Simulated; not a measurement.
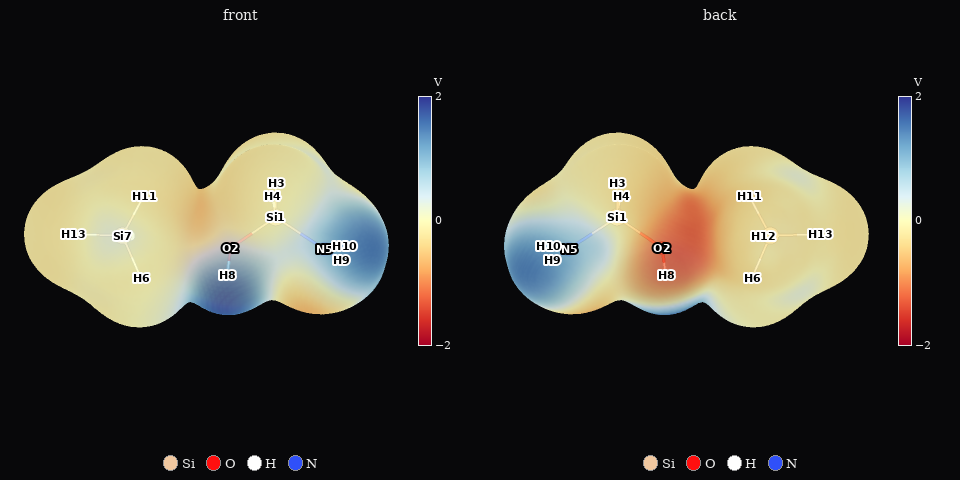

*H$_{5}$NOSi···SiH$_{4}$. The electrostatic potential painted on the density surface at 0.001 e/bohr³, seen from the front and from behind; the colour scale runs from red (negative) to blue (positive).*

Method: UKS PBE/6-31G* in the program.

Input file:

```
crystal:
  periodic: [false, false, false]
  atoms:
    - { symbol: Si, position_ang: [-0.405547, -1.303066, -0.110467] }
    - { symbol: O, position_ang: [-1.855579, -0.442415, 0.274153] }
    - { symbol: H, position_ang: [-0.94726, -2.444436, -0.918136] }
    - { symbol: H, position_ang: [0.596584, -0.556474, -0.94059] }
    - { symbol: "N", position_ang: [0.436217, -1.704548, 1.35252] }
    - { symbol: H, position_ang: [-0.716896, 1.47958, -0.172667] }
    - { symbol: Si, position_ang: [0.458383, 2.052398, -0.799449] }
    - { symbol: H, position_ang: [-1.68604, 0.181337, 1.010083] }
    - { symbol: H, position_ang: [0.054835, -2.407682, 1.99075] }
    - { symbol: H, position_ang: [1.45591, -1.67223, 1.386911] }
    - { symbol: H, position_ang: [1.698182, 1.725294, -0.016371] }
    - { symbol: H, position_ang: [0.593142, 1.542947, -2.201587] }
    - { symbol: H, position_ang: [0.318268, 3.549296, -0.85505] }
magnetization:
  spin_polarized: true
basis:
  gaussian: { orbitals: "6-31G*" }
hamiltonian:
  xc: pbe
relax:
  f_tol: 0.03
  max_steps: 50
output:
  orbitals: {}
```

Launched as:

```sh
dft run input.yaml --threads 2 --pin off --max-ram 3072MiB --backend cpu --events-out ev --progress --plain --runs-dir out
```

The fields are those of the run's last geometry, not of the input's.

### Where is the surface potential most negative and most positive?

The most negative region (about −1.4 V) lies over O2, the most positive (about +1.8 V) over H8. O2 is a likely acceptor of a hydrogen bond.

Timing: the PBE/6-31G* relaxation behind this (13 atoms in its input) needed 88 s on 2 threads of AMD EPYC 9R14 (Zen 4), with a peak memory of 0.19 GiB. The host was shared, and the program was a development build.
